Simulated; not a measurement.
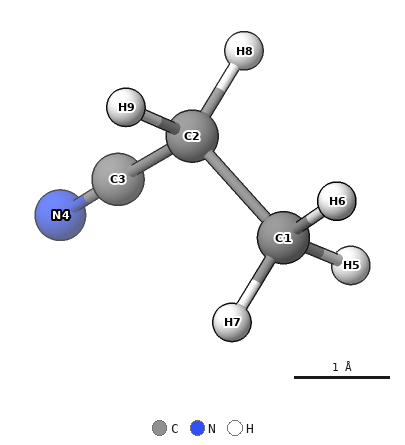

*The input geometry (ball-and-stick view, seen at a tilt; atoms are numbered from 1 in the order of the input).*

# Run report: C₃H₅N, geometry relaxation

C₃H₅N, SMILES CCC#N, computed with MP2/6-31G*, RHF.

The geometry comes from this level: PBE0-D4/def2-TZVP. Figures and captions count atoms from 1; the log counts them from 0 in places.

**Input**
```yaml
crystal:
  periodic: [false, false, false]
  atoms:
    - {symbol: C, position_ang: [-0.406530, 0.827960, -0.438170]}
    - {symbol: C, position_ang: [-0.117130, -0.318420, 0.526230]}
    - {symbol: C, position_ang: [0.980750, -1.159530, 0.075140]}
    - {symbol: N, position_ang: [1.850440, -1.812720, -0.296990]}
    - {symbol: H, position_ang: [-0.677880, 0.448780, -1.424000]}
    - {symbol: H, position_ang: [-1.233850, 1.430130, -0.060230]}
    - {symbol: H, position_ang: [0.466080, 1.472300, -0.550620]}
    - {symbol: H, position_ang: [-0.999220, -0.953050, 0.650040]}
    - {symbol: H, position_ang: [0.137320, 0.064530, 1.518590]}
basis:
  gaussian:
    orbitals: "6-31G*"
correlation:
  method: mp2
relax:
  f_tol: 0.002
output: {orbitals: {seedname: orbitals}}
```

Command:
```bash
dft run run.yaml --threads 1 --pin off --max-ram 3480MiB --events-out events.jsonl --progress --plain --runs-dir runs
```

**Output**
```
The last accepted step is kept in runs//last_step.txt (removed where the run ends without a failure and the disk answers)
Functional definition: HF
  name "HF"
  exchange = exact_x
  correlation = 0
these checks for a lower state are left out or cut short: cluster_reference
817 factors; integrals over basis functions are off by at most 3.7e-4 eV
mean field evaluation 1: about -4649.0493 eV, gradient 3.4e1 eV
mean field evaluation 2: about -4649.0477 eV, gradient 3.4e1 eV
mean field evaluation 4: about -4652.0348 eV, gradient 4.2e0 eV
mean field evaluation 8: about -4652.1025 eV, gradient 9.5e-2 eV
mean field -4652.10251572 eV, -170.9616141443 hartree, gradient 1.5e-6 eV, S^2 0.000000; 0 other end points of the search recorded, 0 dependent functions left out
4 core orbitals not correlated: weight in the atoms' cores, before any rotation towards them, 1.000 or more for the frozen orbitals, at most 0.000 for the correlated occupied ones
reference -4652.10251572 eV, -170.9616141443 hartree; 11, 11 occupied and 55, 55 virtual orbitals, 817 factors
second order -14.69030696 eV of doubles, -0.00000000 eV of singles
the calculation of the forces begins
relax step   1: F+E_penalty+E_count = -4666.79282268 eV  Δ(F+E_penalty+E_count) = +0.000e0 eV  max|allowed force component| = 2.747e0 eV/Å  Δτ_max = 0.0000 Å  (46 SCF iters, accepted)
these checks for a lower state are left out or cut short: starts, cluster_reference, orbital_swaps, neighbouring_geometries, increment
817 factors; integrals over basis functions are off by at most 3.7e-4 eV
mean field evaluation 16: about -4651.9814 eV, gradient 1.4e-2 eV
mean field -4651.97928357 eV, -170.9570854463 hartree, gradient 1.3e-6 eV, S^2 0.000000; 0 other end points of the search recorded, 0 dependent functions left out
4 core orbitals not correlated: weight in the atoms' cores, before any rotation towards them, 1.000 or more for the frozen orbitals, at most 0.000 for the correlated occupied ones
reference -4651.97928357 eV, -170.9570854463 hartree; 11, 11 occupied and 55, 55 virtual orbitals, 817 factors
second order -14.87116127 eV of doubles, -0.00000000 eV of singles
the calculation of the forces begins
relax step   2: F+E_penalty+E_count = -4666.85044484 eV  Δ(F+E_penalty+E_count) = -5.762e-2 eV  max|allowed force component| = 1.018e-1 eV/Å  Δτ_max = 0.0333 Å  (38 SCF iters, accepted)
these checks for a lower state are left out or cut short: starts, cluster_reference, orbital_swaps, neighbouring_geometries, increment
817 factors; integrals over basis functions are off by at most 3.7e-4 eV
mean field -4651.97780970 eV, -170.9570312827 hartree, gradient 2.6e-6 eV, S^2 0.000000; 0 other end points of the search recorded, 0 dependent functions left out
4 core orbitals not correlated: weight in the atoms' cores, before any rotation towards them, 1.000 or more for the frozen orbitals, at most 0.000 for the correlated occupied ones
reference -4651.97780970 eV, -170.9570312827 hartree; 11, 11 occupied and 55, 55 virtual orbitals, 817 factors
second order -14.87307915 eV of doubles, -0.00000000 eV of singles
the calculation of the forces begins
mean field evaluation 32: about -4651.9778 eV, gradient 2.6e-6 eV
relax step   3: F+E_penalty+E_count = -4666.85088885 eV  Δ(F+E_penalty+E_count) = -4.440e-4 eV  max|allowed force component| = 3.376e-2 eV/Å  Δτ_max = 0.0026 Å  (40 SCF iters, accepted)
these checks for a lower state are left out or cut short: starts, cluster_reference, orbital_swaps, neighbouring_geometries, increment
817 factors; integrals over basis functions are off by at most 3.7e-4 eV
mean field -4651.97835350 eV, -170.9570512671 hartree, gradient 2.3e-6 eV, S^2 0.000000; 0 other end points of the search recorded, 0 dependent functions left out
4 core orbitals not correlated: weight in the atoms' cores, before any rotation towards them, 1.000 or more for the frozen orbitals, at most 0.000 for the correlated occupied ones
reference -4651.97835350 eV, -170.9570512671 hartree; 11, 11 occupied and 55, 55 virtual orbitals, 817 factors
second order -14.87257423 eV of doubles, -0.00000000 eV of singles
the calculation of the forces begins
relax step   4: F+E_penalty+E_count = -4666.85092774 eV  Δ(F+E_penalty+E_count) = -3.889e-5 eV  max|allowed force component| = 4.272e-3 eV/Å  Δτ_max = 0.0010 Å  (31 SCF iters, accepted)
these checks for a lower state are left out or cut short: starts, cluster_reference, orbital_swaps, neighbouring_geometries, increment
817 factors; integrals over basis functions are off by at most 3.7e-4 eV
mean field -4651.97844676 eV, -170.9570546942 hartree, gradient 2.1e-6 eV, S^2 0.000000; 0 other end points of the search recorded, 0 dependent functions left out
4 core orbitals not correlated: weight in the atoms' cores, before any rotation towards them, 1.000 or more for the frozen orbitals, at most 0.000 for the correlated occupied ones
reference -4651.97844676 eV, -170.9570546942 hartree; 11, 11 occupied and 55, 55 virtual orbitals, 817 factors
second order -14.87248344 eV of doubles, -0.00000000 eV of singles
the calculation of the forces begins
relax step   5: F+E_penalty+E_count = -4666.85093020 eV  Δ(F+E_penalty+E_count) = -2.465e-6 eV  max|allowed force component| = 1.893e-3 eV/Å  Δτ_max = 0.0005 Å  (30 SCF iters, accepted)
```

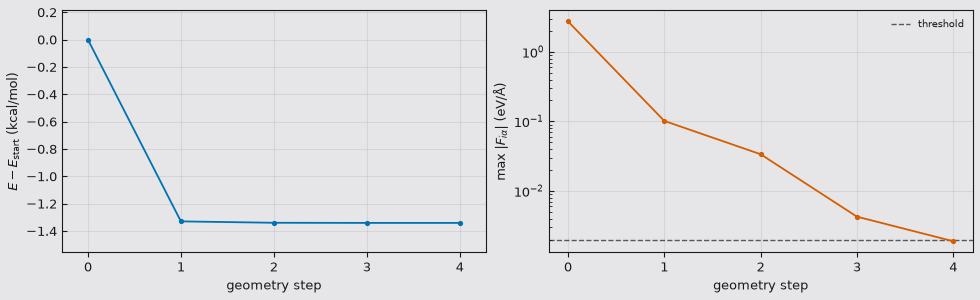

*Progress of the relaxation, step by step (the first geometry is step 0 here and step 1 in the log).*

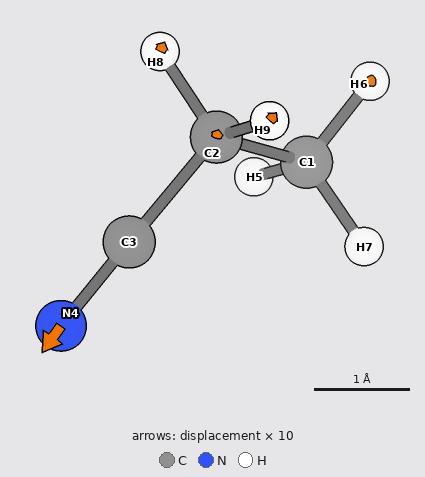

*The starting structure with the displacements as orange arrows, magnified 10 times (ball-and-stick view, seen at a tilt). The two geometries are laid on each other by the best rigid fit.*

After 4 geometry steps the energy has fallen by 1.34 kcal/mol. Largest force component: 2.7 eV/Å at the start, 0.0019 eV/Å at the end. The atom that moves furthest after the best rigid fit is N4 (0.036 Å). By element the largest moves are N 0.036 Å, H 0.012 Å, C 0.009 Å. Among the contacts that change: C3–N4 1.150 → 1.181 Å, C2–C3 1.455 → 1.467 Å, C1–C2 1.526 → 1.532 Å. (Atoms are counted from 1 in the order of the input.)

```
these checks for a lower state are left out or cut short: cluster_reference
817 factors; integrals over basis functions are off by at most 3.7e-4 eV
mean field -4651.97844676 eV, -170.9570546942 hartree, gradient 2.1e-6 eV, S^2 0.000000; 1 other end points of the search recorded, 0 dependent functions left out
4 core orbitals not correlated: weight in the atoms' cores, before any rotation towards them, 1.000 or more for the frozen orbitals, at most 0.000 for the correlated occupied ones
reference -4651.97844676 eV, -170.9570546942 hartree; 11, 11 occupied and 55, 55 virtual orbitals, 817 factors
second order -14.87248344 eV of doubles, -0.00000000 eV of singles
the calculation of the forces begins
Total energy: -4666.85093020 eV, -171.5036083798 hartree
Atom 0 at    -0.409188     0.831548    -0.438879 Å, force    -0.000042     0.000957    -0.001099 eV/Å
Atom 1 at    -0.123248    -0.317488     0.533290 Å, force    -0.000841     0.000117     0.001021 eV/Å
Atom 2 at     0.984148    -1.162883     0.074572 Å, force     0.001021    -0.001893     0.001123 eV/Å
Atom 3 at     1.877685    -1.830828    -0.311998 Å, force    -0.000918     0.001592    -0.000908 eV/Å
Atom 4 at    -0.679173     0.446667    -1.424360 Å, force     0.000337    -0.000177     0.000716 eV/Å
Atom 5 at    -1.237817     1.436951    -0.063712 Å, force     0.000299    -0.000223    -0.000133 eV/Å
Atom 6 at     0.467452     1.473202    -0.548330 Å, force    -0.000279    -0.000742     0.000275 eV/Å
Atom 7 at    -1.009497    -0.948505     0.654547 Å, force     0.000641     0.000479    -0.000237 eV/Å
Atom 8 at     0.129619     0.071315     1.524861 Å, force    -0.000219    -0.000111    -0.000758 eV/Å
Dipole moment:    -0.599442     0.481255     0.220557 e Å
Checks for a lower state left out: cluster_reference
```

**Trajectory as extended XYZ (Å, eV, eV/Å), 5 frames, from step=1 to step=5**
```
9
Properties=species:S:1:pos:R:3:forces:R:3 step=1 energy=-4666.79282
C    -0.4065    0.8280   -0.4382   -0.0185   0.0923  -0.0840
C    -0.1171   -0.3184    0.5262   -0.2181   0.0476   0.2292
C     0.9808   -1.1595    0.0751   -2.4110   1.8362   1.0029
N     1.8504   -1.8127   -0.2970    2.7474  -2.0659  -1.1736
H    -0.6779    0.4488   -1.4240   -0.0184  -0.0318  -0.0405
H    -1.2338    1.4301   -0.0602   -0.0477   0.0379   0.0180
H     0.4661    1.4723   -0.5506    0.0468   0.0267   0.0095
H    -0.9992   -0.9530    0.6500   -0.0590   0.0117   0.0050
H     0.1373    0.0645    1.5186   -0.0214   0.0453   0.0335
9
Properties=species:S:1:pos:R:3:forces:R:3 step=2 energy=-4666.85045
C    -0.4090    0.8305   -0.4379    0.0000   0.0502  -0.0589
C    -0.1214   -0.3175    0.5307   -0.1018   0.0290   0.0989
C     0.9825   -1.1612    0.0748    0.0927  -0.0691  -0.0393
N     1.8757   -1.8308   -0.3090    0.0202  -0.0132  -0.0116
H    -0.6796    0.4477   -1.4238   -0.0038  -0.0079  -0.0075
H    -1.2372    1.4356   -0.0625   -0.0134   0.0058   0.0107
H     0.4664    1.4732   -0.5487    0.0101   0.0047   0.0032
H    -1.0076   -0.9480    0.6536   -0.0104  -0.0073  -0.0042
H     0.1300    0.0705    1.5228    0.0065   0.0079   0.0087
9
Properties=species:S:1:pos:R:3:forces:R:3 step=3 energy=-4666.85089
C    -0.4092    0.8313   -0.4386   -0.0002   0.0166  -0.0192
C    -0.1226   -0.3176    0.5325   -0.0319   0.0107   0.0288
C     0.9840   -1.1625    0.0743    0.0338  -0.0288  -0.0095
N     1.8775   -1.8314   -0.3108   -0.0062   0.0068  -0.0004
H    -0.6795    0.4473   -1.4244   -0.0002  -0.0033   0.0010
H    -1.2376    1.4366   -0.0632   -0.0031   0.0007   0.0032
H     0.4670    1.4735   -0.5487    0.0018  -0.0014   0.0026
H    -1.0090   -0.9483    0.6544    0.0016  -0.0019  -0.0043
H     0.1295    0.0710    1.5244    0.0045   0.0007  -0.0021
9
Properties=species:S:1:pos:R:3:forces:R:3 step=4 energy=-4666.85093
C    -0.4093    0.8316   -0.4389    0.0002   0.0013  -0.0017
C    -0.1232   -0.3175    0.5332   -0.0020   0.0014   0.0006
C     0.9842   -1.1627    0.0743    0.0014  -0.0043   0.0040
N     1.8778   -1.8311   -0.3116   -0.0017   0.0031  -0.0018
H    -0.6793    0.4468   -1.4243    0.0003   0.0001   0.0011
H    -1.2379    1.4370   -0.0636    0.0005  -0.0005  -0.0002
H     0.4674    1.4732   -0.5484   -0.0008  -0.0008   0.0003
H    -1.0095   -0.9485    0.6545    0.0017   0.0004  -0.0006
H     0.1296    0.0713    1.5248    0.0004  -0.0008  -0.0017
9
Properties=species:S:1:pos:R:3:forces:R:3 step=5 energy=-4666.85093
C    -0.4092    0.8315   -0.4389    0.0000   0.0010  -0.0011
C    -0.1232   -0.3175    0.5333   -0.0008   0.0001   0.0010
C     0.9841   -1.1629    0.0746    0.0010  -0.0019   0.0011
N     1.8777   -1.8308   -0.3120   -0.0009   0.0016  -0.0009
H    -0.6792    0.4467   -1.4244    0.0003  -0.0002   0.0007
H    -1.2378    1.4370   -0.0637    0.0003  -0.0002  -0.0001
H     0.4675    1.4732   -0.5483   -0.0003  -0.0007   0.0003
H    -1.0095   -0.9485    0.6545    0.0006   0.0005  -0.0002
H     0.1296    0.0713    1.5249   -0.0002  -0.0001  -0.0008
```

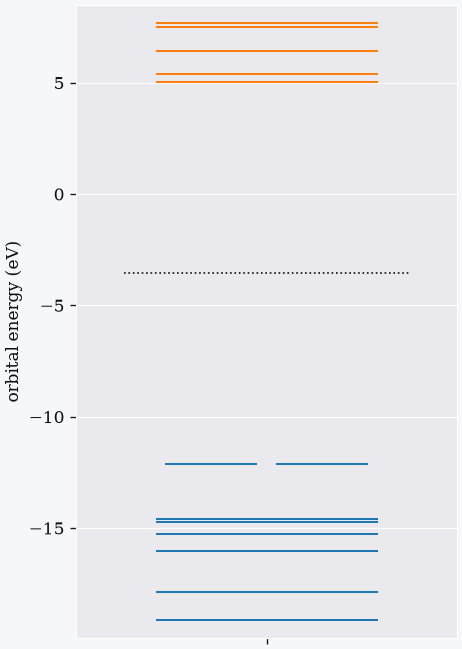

*Orbital energies near the frontier (SCF reference); the dotted line parts filled from empty levels, and levels within 0.02 eV of each other stand side by side.*

Highest filled −12.13 eV, lowest empty 5.04 eV, 17.17 eV apart.

**Results in brief**

```tsv
quantity	value
outcome	converged
total energy	−171.503608 hartree
SCF energy	−170.957055 hartree
MP2 energy	−171.503608 hartree
correlation energy	−0.546554 hartree
basis functions	70
largest force	0.002 eV/Å
SCF solution under orbital rotations	stable
HOMO of the SCF reference	−12.13 eV
LUMO of the SCF reference	5.04 eV
hardware	1 thread of Arm Neoverse V2, 112 GiB of memory available, shared host
wall time	9.6 s
peak memory	0.14 GiB
```
